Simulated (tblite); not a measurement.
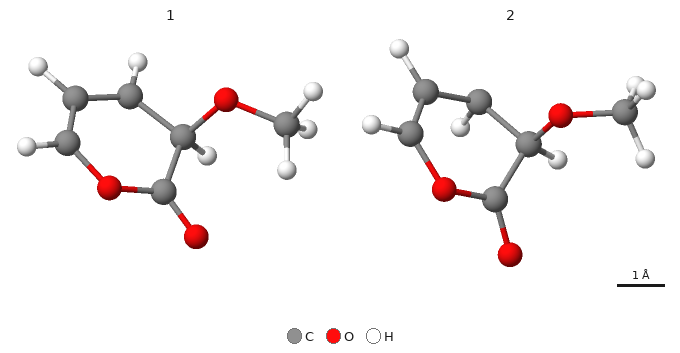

Two geometries of C$_{6}$H$_{7}$O$_{3}$ (multiplicity 2), drawn at one scale. One is the start of a relaxation, the other its converged end. A ball-and-stick model, seen face on.

The calculation used GFN2-xTB geometry optimisation, gas phase (tblite 0.8.0). 

Which of the two is the end point?

Answer. Structure 1 is the relaxed one. An H atom moves most after the best rigid fit: 1.46 Å. Largest moves by element: H 1.46 Å, O 0.94 Å, C 0.32 Å. Among the contacts that change: C–C 1.490 → 1.369 Å, C–O 1.358 → 1.434 Å, C–O 1.408 → 1.347 Å, C–O 1.262 → 1.205 Å. Bond angles that change, for instance: C–C–H 106.7° → 122.2°, C–C–H 106.4° → 117.7°, C–C–C 111.3° → 119.8°. Groups turn about C–O by about 40°. After 108 geometry steps the energy has fallen by 153.2 kJ/mol.

The GFN2-xTB geometry optimisation behind this (16 atoms in its input) took 0.76 s of wall time on one thread of Arm Neoverse V1, with a peak memory of 0.18 GiB. The host was shared with other jobs, which can slow a run.
